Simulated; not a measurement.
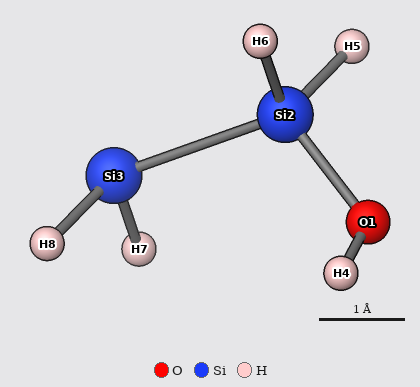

Fig. 1: The input geometry (ball-and-stick view, seen at a tilt; atoms are numbered from 1 in the order of the input). Bond lengths as drawn: H–O 0.96 Å, H–Si 1.49 Å, O–Si 1.66 Å and Si–Si 2.36 Å.

Geometry relaxation of Si$_{2}$H$_{5}$O

Si$_{2}$H$_{5}$O, multiplicity 2, computed with r2SCAN/def2-SVP, UKS.

Figures and captions count atoms from 1; the log counts them from 0 in places.

## Input
```yaml
crystal:
  periodic: [false, false, false]
  atoms:
    - {symbol: O, position_ang: [-1.023300, 1.887700, 1.029000]}
    - {symbol: Si, position_ang: [0.114300, 0.686000, 0.959700]}
    - {symbol: Si, position_ang: [-0.148600, -0.673600, -0.947700]}
    - {symbol: H, position_ang: [-1.013300, 2.545500, 0.332800]}
    - {symbol: H, position_ang: [-0.079100, -0.112900, 2.199100]}
    - {symbol: H, position_ang: [1.498300, 1.246700, 0.986300]}
    - {symbol: H, position_ang: [-1.533500, -1.232000, -0.975500]}
    - {symbol: H, position_ang: [0.047500, 0.124300, -2.187300]}
basis:
  gaussian:
    orbitals: def2-SVP
total_charge: 0
magnetization:
  spin_polarized: true
  initial_magnetization: 1
hamiltonian:
  xc: r2scan
relax: {}
```

Launched with:
```bash
dft run input.yaml --threads 1 --pin off --max-ram 3480MiB --events-out events.jsonl --progress --plain --runs-dir runs
```

## Output
```
The last accepted step is kept in runs//last_step.txt (removed where the run ends without a failure and the disk answers)
Functional definition: r2SCAN
  name "r2SCAN"
  parameter k0 = 0.174
  parameter k1 = 0.065
  parameter a1 = 4.9479
  exchange = r2scan_x(k0 = k0, k1 = k1, a1 = a1)
  correlation = r2scan_c
825 factors; their error is unknown
mean field evaluation 1: about -17869.6210 eV, gradient 3.5e1 eV
mean field evaluation 2: about -17837.2019 eV, gradient 8.7e1 eV
mean field evaluation 4: about -17874.0379 eV, gradient 2.9e0 eV
mean field evaluation 8: about -17874.1061 eV, gradient 7.2e-2 eV
mean field evaluation 16: about -17874.0377 eV, gradient 9.3e-5 eV
mean field -17874.03772590 eV, -656.8587709688 hartree, gradient 2.6e-5 eV, S^2 0.755865; 0 other end points of the search recorded, 0 dependent functions left out
the calculation of the forces begins
reference -17874.03773703 eV, -656.8587713778 hartree; 21, 20 occupied and 54, 55 virtual orbitals, 825 factors
relax step   1: F+E_penalty+E_count = -17874.03772590 eV  Δ(F+E_penalty+E_count) = +0.000e0 eV  max|allowed force component| = 4.798e-1 eV/Å  Δτ_max = 0.0000 Å  (31 SCF iters, accepted)
these checks for a lower state are left out or cut short: starts, cluster_reference, orbital_swaps, neighbouring_geometries, increment
825 factors; their error is unknown
mean field -17874.06083436 eV, -656.8596201890 hartree, gradient 1.2e-5 eV, S^2 0.756547; 0 other end points of the search recorded, 0 dependent functions left out
the calculation of the forces begins
reference -17874.06084548 eV, -656.8596205979 hartree; 21, 20 occupied and 54, 55 virtual orbitals, 825 factors
relax step   2: F+E_penalty+E_count = -17874.06083436 eV  Δ(F+E_penalty+E_count) = -2.311e-2 eV  max|allowed force component| = 2.889e-1 eV/Å  Δτ_max = 0.0762 Å  (32 SCF iters, accepted)
these checks for a lower state are left out or cut short: starts, cluster_reference, orbital_swaps, neighbouring_geometries, increment
825 factors; their error is unknown
mean field evaluation 32: about -17874.0744 eV, gradient 1.1e-5 eV
mean field -17874.07435979 eV, -656.8601172396 hartree, gradient 1.1e-5 eV, S^2 0.756515; 0 other end points of the search recorded, 0 dependent functions left out
the calculation of the forces begins
reference -17874.07437091 eV, -656.8601176482 hartree; 21, 20 occupied and 54, 55 virtual orbitals, 825 factors
relax step   3: F+E_penalty+E_count = -17874.07435979 eV  Δ(F+E_penalty+E_count) = -1.353e-2 eV  max|allowed force component| = 1.186e-1 eV/Å  Δτ_max = 0.0575 Å  (34 SCF iters, accepted)
these checks for a lower state are left out or cut short: starts, cluster_reference, orbital_swaps, neighbouring_geometries, increment
825 factors; their error is unknown
mean field -17874.07898373 eV, -656.8602871661 hartree, gradient 2.4e-5 eV, S^2 0.756589; 0 other end points of the search recorded, 0 dependent functions left out
the calculation of the forces begins
reference -17874.07899481 eV, -656.8602875733 hartree; 21, 20 occupied and 54, 55 virtual orbitals, 825 factors
relax step   4: F+E_penalty+E_count = -17874.07898373 eV  Δ(F+E_penalty+E_count) = -4.624e-3 eV  max|allowed force component| = 1.030e-1 eV/Å  Δτ_max = 0.0565 Å  (33 SCF iters, accepted)
these checks for a lower state are left out or cut short: starts, cluster_reference, orbital_swaps, neighbouring_geometries, increment
825 factors; their error is unknown
mean field -17874.08067505 eV, -656.8603493210 hartree, gradient 2.1e-5 eV, S^2 0.756734; 0 other end points of the search recorded, 0 dependent functions left out
the calculation of the forces begins
reference -17874.08068609 eV, -656.8603497269 hartree; 21, 20 occupied and 54, 55 virtual orbitals, 825 factors
relax step   5: F+E_penalty+E_count = -17874.08067505 eV  Δ(F+E_penalty+E_count) = -1.691e-3 eV  max|allowed force component| = 2.302e-2 eV/Å  Δτ_max = 0.0398 Å  (32 SCF iters, accepted)
these checks for a lower state are left out or cut short: starts, cluster_reference, orbital_swaps, neighbouring_geometries, increment
825 factors; their error is unknown
mean field -17874.08115386 eV, -656.8603669168 hartree, gradient 2.4e-5 eV, S^2 0.756760; 0 other end points of the search recorded, 0 dependent functions left out
the calculation of the forces begins
reference -17874.08116491 eV, -656.8603673231 hartree; 21, 20 occupied and 54, 55 virtual orbitals, 825 factors
relax step   6: F+E_penalty+E_count = -17874.08115386 eV  Δ(F+E_penalty+E_count) = -4.788e-4 eV  max|allowed force component| = 1.001e-2 eV/Å  Δτ_max = 0.0561 Å  (32 SCF iters, accepted)
these checks for a lower state are left out or cut short: starts, cluster_reference, orbital_swaps, neighbouring_geometries, increment
825 factors; their error is unknown
mean field -17874.08121152 eV, -656.8603690360 hartree, gradient 8.8e-6 eV, S^2 0.756788; 0 other end points of the search recorded, 0 dependent functions left out
the calculation of the forces begins
reference -17874.08122258 eV, -656.8603694424 hartree; 21, 20 occupied and 54, 55 virtual orbitals, 825 factors
relax step   7: F+E_penalty+E_count = -17874.08121152 eV  Δ(F+E_penalty+E_count) = -5.767e-5 eV  max|allowed force component| = 3.577e-3 eV/Å  Δτ_max = 0.0092 Å  (28 SCF iters, accepted)
825 factors; their error is unknown
mean field evaluation 64: about -17836.5771 eV, gradient 8.7e1 eV
```

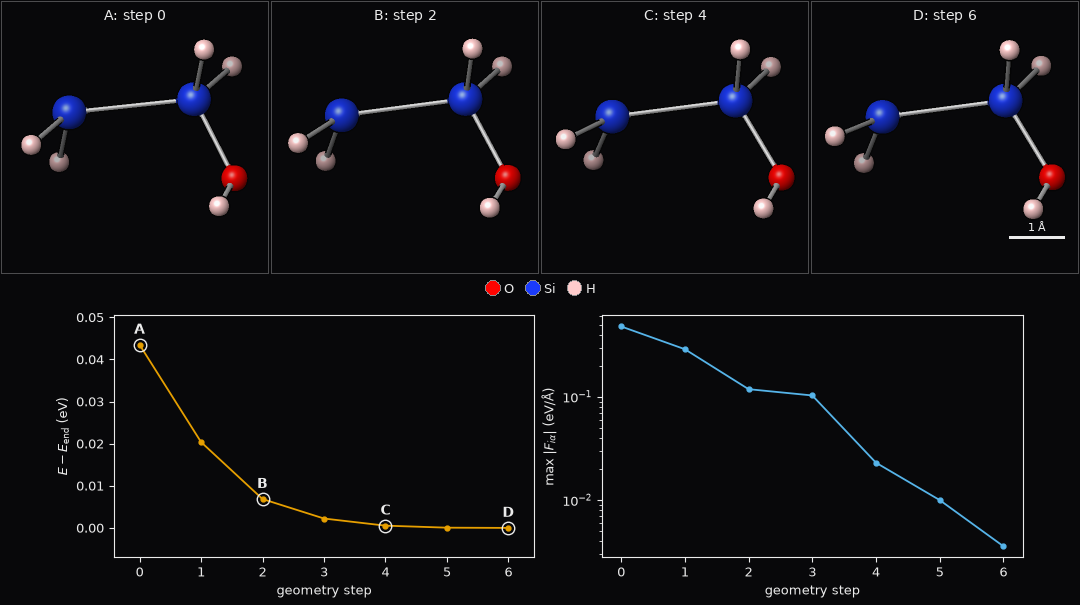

Fig. 2: Frames of the relaxation (ball-and-stick view, seen at a tilt) above the curves, on which the letters mark them (the first geometry is step 0 here and step 1 in the log).

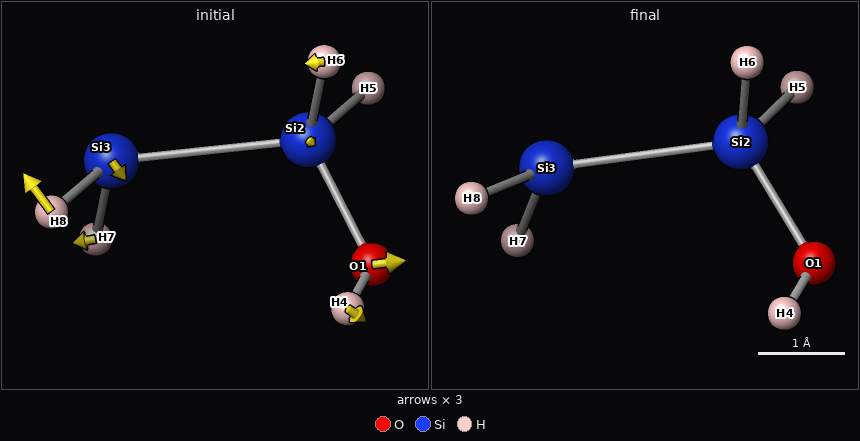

Fig. 3: Before (left) and after (right) the relaxation, at one scale (ball-and-stick view, seen at a tilt). The yellow arrows give the displacements, magnified 3 times. After 6 geometry steps the energy has fallen by 0.043 eV. Largest force component: 0.48 eV/Å at the start, 0.0036 eV/Å at the end. H8 moves most after the best rigid fit: 0.20 Å. By element the largest moves are H 0.20 Å, O 0.15 Å, Si 0.10 Å. Among the contacts that change: Si2–Si3 2.357 → 2.336 Å, O1–Si2 1.656 → 1.675 Å, O1–H4 0.958 → 0.965 Å, Si2–H6 1.494 → 1.499 Å. Among the angles that change: Si2–Si3–H7 109.5° → 117.0°, Si2–Si3–H8 110.5° → 116.4°, Si3–Si2–H6 109.5° → 106.5°. (Atoms are counted from 1 in the order of the input.)

```
mean field -17874.08121152 eV, -656.8603690360 hartree, gradient 8.8e-6 eV, S^2 0.756788; 1 other end points of the search recorded, 0 dependent functions left out
the calculation of the forces begins
reference -17874.08122258 eV, -656.8603694424 hartree; 21, 20 occupied and 54, 55 virtual orbitals, 825 factors
Total energy: -17874.08122258 eV, -656.8603694424 hartree
Atom 0 at    -1.004023     1.970248     1.148341 Å, force    -0.001071    -0.001690     0.003577 eV/Å
Atom 1 at     0.099574     0.722540     0.970697 Å, force    -0.000635    -0.000571    -0.000598 eV/Å
Atom 2 at    -0.223766    -0.607000    -0.922247 Å, force    -0.000898     0.000307    -0.000271 eV/Å
Atom 3 at    -1.090838     2.572689     0.400073 Å, force     0.001040     0.000672    -0.002023 eV/Å
Atom 4 at    -0.062625    -0.118071     2.187259 Å, force    -0.000319     0.000756    -0.000163 eV/Å
Atom 5 at     1.509543     1.226025     0.902867 Å, force     0.000822     0.000687    -0.001250 eV/Å
Atom 6 at    -1.550217    -1.283961    -1.057938 Å, force     0.000506     0.000436    -0.000457 eV/Å
Atom 7 at     0.184652    -0.010770    -2.232652 Å, force     0.000555    -0.000597     0.001185 eV/Å
Dipole moment:     0.041065     0.139797    -0.214144 e Å
```

## Trajectory as extended XYZ (Å, eV, eV/Å), 7 frames, from step=1 to step=7
```
8
Properties=species:S:1:pos:R:3:forces:R:3 step=1 energy=-17874.03773
O    -1.0233    1.8877    1.0290   -0.4082   0.1833   0.2434
Si    0.1143    0.6860    0.9597    0.4132  -0.4798   0.0349
Si   -0.1486   -0.6736   -0.9477   -0.1130   0.2427   0.3784
H    -1.0133    2.5455    0.3328   -0.0130   0.2179  -0.2597
H    -0.0791   -0.1129    2.1991   -0.0352  -0.0596  -0.0081
H     1.4983    1.2467    0.9863    0.1171   0.0223  -0.0595
H    -1.5335   -1.2320   -0.9755   -0.0526  -0.1577  -0.0697
H     0.0475    0.1243   -2.1873    0.0917   0.0309  -0.2598
8
Properties=species:S:1:pos:R:3:forces:R:3 step=2 energy=-17874.06083
O    -1.0179    1.8947    1.0373   -0.2128   0.2889   0.1959
Si    0.1345    0.6944    0.9961    0.0684  -0.2124  -0.2282
Si   -0.1911   -0.6136   -0.9277   -0.0276  -0.0365   0.0005
H    -1.0258    2.5278    0.3107    0.0133  -0.0176  -0.0361
H    -0.0791   -0.1209    2.2232    0.0197   0.0079  -0.0288
H     1.5257    1.2516    0.9906    0.0081  -0.0476   0.0013
H    -1.5410   -1.2683   -1.0125    0.0912   0.0244   0.0425
H     0.0569    0.1061   -2.2215    0.0397  -0.0070   0.0530
8
Properties=species:S:1:pos:R:3:forces:R:3 step=3 energy=-17874.07436
O    -1.0082    1.9346    1.0776   -0.0776   0.1186   0.0606
Si    0.1168    0.7012    0.9818    0.0303  -0.0268  -0.1014
Si   -0.1915   -0.6180   -0.9300   -0.0704   0.0207  -0.0146
H    -1.0443    2.5569    0.3406    0.0227  -0.0597   0.0197
H    -0.0863   -0.1220    2.2048    0.0040   0.0004  -0.0190
H     1.5200    1.2296    0.9638   -0.0045  -0.0293  -0.0018
H    -1.5287   -1.2961   -1.0141    0.0857   0.0203  -0.0013
H     0.0846    0.0855   -2.2280    0.0098  -0.0442   0.0577
8
Properties=species:S:1:pos:R:3:forces:R:3 step=4 energy=-17874.07898
O    -0.9977    1.9719    1.1187    0.0322  -0.0125  -0.0594
Si    0.1028    0.7130    0.9720   -0.0263   0.1030   0.0039
Si   -0.2003   -0.6139   -0.9288   -0.0712   0.0325  -0.0591
H    -1.0613    2.5830    0.3727    0.0264  -0.0818   0.0662
H    -0.0924   -0.1223    2.1876   -0.0014  -0.0030  -0.0063
H     1.5167    1.2132    0.9406   -0.0217  -0.0125  -0.0071
H    -1.5161   -1.3265   -1.0288    0.0620   0.0206  -0.0007
H     0.1106    0.0532   -2.2377    0.0001  -0.0463   0.0625
8
Properties=species:S:1:pos:R:3:forces:R:3 step=5 energy=-17874.08068
O    -1.0004    1.9763    1.1338   -0.0015  -0.0020   0.0230
Si    0.0969    0.7213    0.9700   -0.0016  -0.0043  -0.0142
Si   -0.2141   -0.6057   -0.9276   -0.0020   0.0059   0.0032
H    -1.0632    2.5940    0.3957    0.0079  -0.0086  -0.0097
H    -0.0877   -0.1230    2.1810    0.0000   0.0058   0.0005
H     1.5111    1.2158    0.9228   -0.0062   0.0052  -0.0002
H    -1.5174   -1.3305   -1.0399    0.0004   0.0042  -0.0028
H     0.1371    0.0236   -2.2395    0.0029  -0.0062   0.0002
8
Properties=species:S:1:pos:R:3:forces:R:3 step=6 energy=-17874.08115
O    -1.0021    1.9707    1.1458   -0.0052   0.0037   0.0008
Si    0.1009    0.7224    0.9705    0.0049  -0.0027   0.0028
Si   -0.2205   -0.6070   -0.9229   -0.0100   0.0016  -0.0015
H    -1.0917    2.5710    0.3961    0.0038  -0.0012  -0.0010
H    -0.0663   -0.1185    2.1860    0.0010  -0.0023   0.0022
H     1.5119    1.2236    0.9082   -0.0015   0.0028  -0.0027
H    -1.5472   -1.2850   -1.0533    0.0029  -0.0014  -0.0010
H     0.1773   -0.0055   -2.2341    0.0041  -0.0005   0.0004
8
Properties=species:S:1:pos:R:3:forces:R:3 step=7 energy=-17874.08121
O    -1.0040    1.9702    1.1483   -0.0011  -0.0017   0.0036
Si    0.0996    0.7225    0.9707   -0.0006  -0.0006  -0.0006
Si   -0.2238   -0.6070   -0.9222   -0.0009   0.0003  -0.0003
H    -1.0908    2.5727    0.4001    0.0010   0.0007  -0.0020
H    -0.0626   -0.1181    2.1873   -0.0003   0.0008  -0.0002
H     1.5095    1.2260    0.9029    0.0008   0.0007  -0.0013
H    -1.5502   -1.2840   -1.0579    0.0005   0.0004  -0.0005
H     0.1847   -0.0108   -2.2327    0.0006  -0.0006   0.0012
```

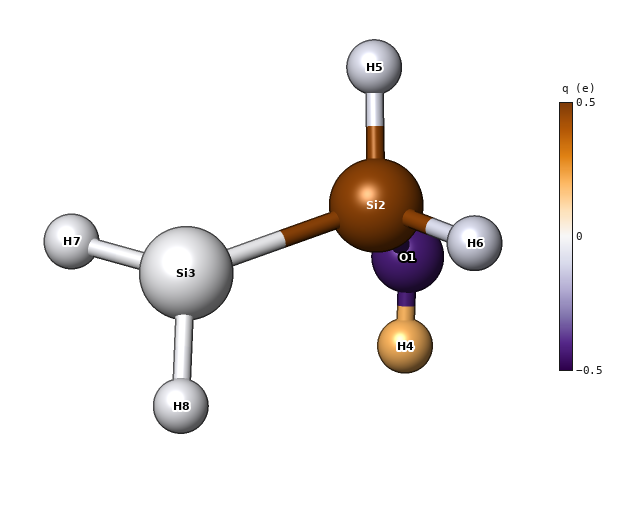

Fig. 4: Mulliken charges, as the colour of each atom (ball-and-stick view, seen at a tilt; atoms are numbered from 1 in the order of the input). By element: O −0.42, Si −0.02 to +0.47 and H −0.09 to +0.20 e.

## Results in brief

| quantity | value |
| --- | --- |
| outcome | converged |
| total energy | −656.860369 hartree |
| basis functions | 75 |
| largest force | 0.004 eV/Å |
| ⟨S²⟩ | 0.757 |
| SCF solution under orbital rotations | stable |
| dipole moment | 1.24 D |
| hardware | 1 thread of Intel Xeon (Granite Rapids), 96 GiB of memory available, shared host |
| wall time | 25 s |
| peak memory | 0.19 GiB |
